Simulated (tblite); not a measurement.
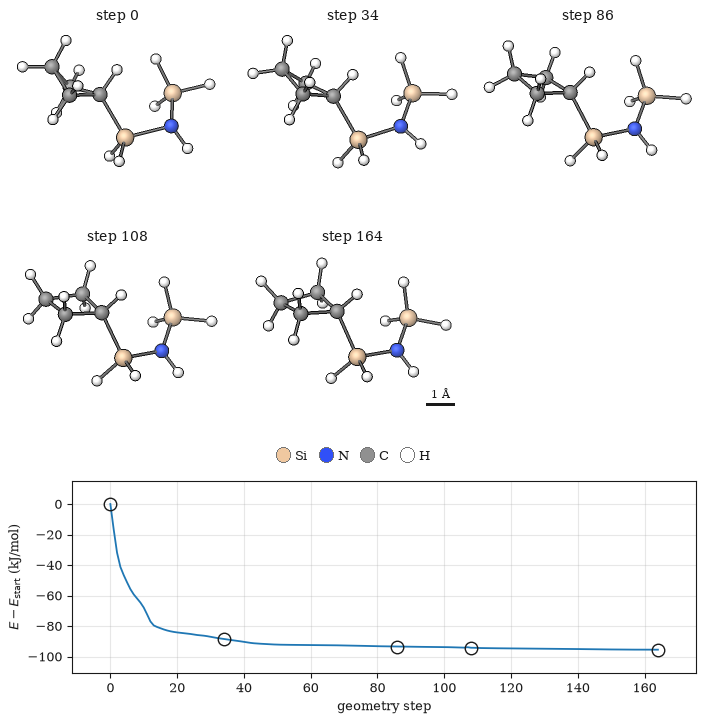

Frames of a relaxation of C4H13NSi2, marked on the history of the run. Style: ball-and-stick. Shown at a tilt.

All numbers below come from GFN2-xTB geometry optimisation, gas phase in tblite 0.8.0. 

Question: Describe the path.

Answer: The largest move after the best rigid fit is that of an H atom, 1.70 Å. Largest moves by element: H 1.70 Å, C 0.77 Å, N 0.60 Å, Si 0.39 Å. Among the contacts that change: N–Si 1.778 → 1.733 Å, H–N 1.042 → 1.006 Å, C–Si 1.855 → 1.891 Å, C–C 1.509 → 1.541 Å. Among the angles between lasting bonds that change: Si–N–Si 106.8° → 130.6°, H–C–H 117.8° → 108.8°, H–C–H 116.7° → 108.5°. Among other motions, torsion angles change about C–C by about 55°, C–C by about 50°, C–C by about 50°. Over 164 geometry steps the energy falls by 95.5 kJ/mol. From step 0 to 34: an H atom moves most (0.51 Å), energy −88.4 kJ/mol. From step 34 to 86: H atoms move most (0.58 Å), energy −5.01 kJ/mol. From step 86 to 108: H atoms move most (0.64 Å), energy −0.76 kJ/mol. From step 108 to 164: an H atom moves most (0.30 Å), energy −1.27 kJ/mol.

```csv
step,"E − E(0), kJ/mol"
0,0.00
1,-16.68
2,-31.85
3,-41.19
4,-46.59
5,-51.32
6,-55.77
7,-59.24
8,-61.94
9,-64.57
10,-67.86
18,-83.40
26,-85.85
34,-88.42
42,-91.01
51,-92.20
59,-92.41
67,-92.59
75,-92.93
83,-93.30
91,-93.54
99,-93.75
107,-93.85
115,-94.53
123,-94.65
132,-94.88
140,-95.06
148,-95.26
156,-95.43
164,-95.46
```

Time and hardware: the GFN2-xTB geometry optimisation behind this (20 atoms in its input) took 1.4 s of wall time on one thread of Intel Xeon Platinum 8488C, with a peak memory of 0.18 GiB. The host was shared with other jobs, which can slow a run.
